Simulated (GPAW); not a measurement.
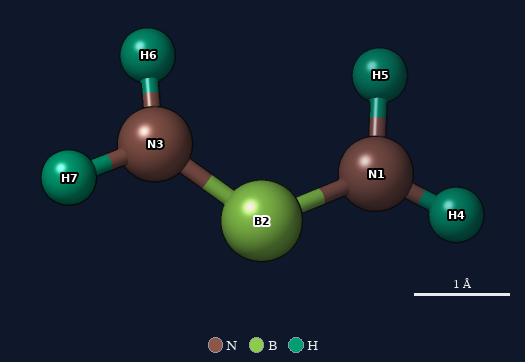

*The structure (ball-and-stick view, seen at a tilt; atoms are numbered from 1 in the order of the input).*

Bond lengths as drawn: B–N 1.38 to 1.41 Å and H–N 0.96 to 1.10 Å.

**Run report: BN₂H₄, property calculation**

BN₂H₄, multiplicity 2, SMILES N[B]N, computed with vdW-DF/real-space grid, UKS, scalar-relativistic datasets (GPAW 26.7.0).

The atoms were displaced at random from an optimised geometry.

Input (run.py):
```python
import numpy as np
from ase import Atoms
from ase.units import Bohr, Debye
from gpaw import GPAW

positions_bohr = np.array(
              [[ -1.900552,   0.098579,  -1.395943],
               [ -0.020643,  -1.438378,  -0.277200],
               [  1.813474,  -0.376775,   1.256798],
               [ -3.303270,  -0.344733,  -2.461264],
               [ -1.873645,   2.145896,  -1.072147],
               [  1.976706,   1.430583,   1.711404],
               [  3.237078,  -1.494726,   2.107938]])
atoms = Atoms("NBNHHHH", positions=positions_bohr * Bohr)
atoms.center(vacuum=4.0)
atoms.set_initial_magnetic_moments([1 / len(atoms)] * len(atoms))

dft = GPAW(mode="fd",
           h=0.18,
           xc={"name": "vdW-DF", "backend": "libvdwxc"},
           occupations={"name": "fermi-dirac", "width": 0.05, "fixmagmom": True},
           maxiter=100,
           poissonsolver={"name": "fast"},
           symmetry="off",
           txt="gs.txt")
atoms.calc = dft

energy = atoms.get_potential_energy()
print(f"Energy                  {energy:.5f} eV")
forces = atoms.get_forces()
print("Forces (eV/Ang)")
for symbol, f in zip(atoms.symbols, forces):
    print(f'{symbol:2} {f[0]:9.4f} {f[1]:9.4f} {f[2]:9.4f}')
dipole = atoms.get_dipole_moment() / Debye
print(f"Dipole = {np.linalg.norm(dipole):.3f} D")
```

Command:
```bash
python run.py > run.log
```

What the program printed:
```
Energy                  -52.59472 eV
Forces (eV/Ang)
N     1.6386    3.0564    1.6013
B    -0.9654    0.3881   -0.6015
N     2.3426   -2.3493    1.2523
H    -1.7937   -0.8953   -1.4190
H    -0.0131   -2.3988   -0.3654
H     0.0014    1.1820    0.2220
H    -1.2515    1.0615   -0.7485
Dipole = 1.584 D
```

Key numbers:

| quantity | value |
| --- | --- |
| outcome | converged |
| energy relative to the program's reference atoms | −52.5947 eV |
| largest force | 3.820 eV/Å |
| dipole moment | 1.58 D |
| hardware | 1 thread of Intel Xeon (Sapphire Rapids), 64 GiB of memory available, shared host |
| wall time | 91 s |
| peak memory | 1.3 GiB |
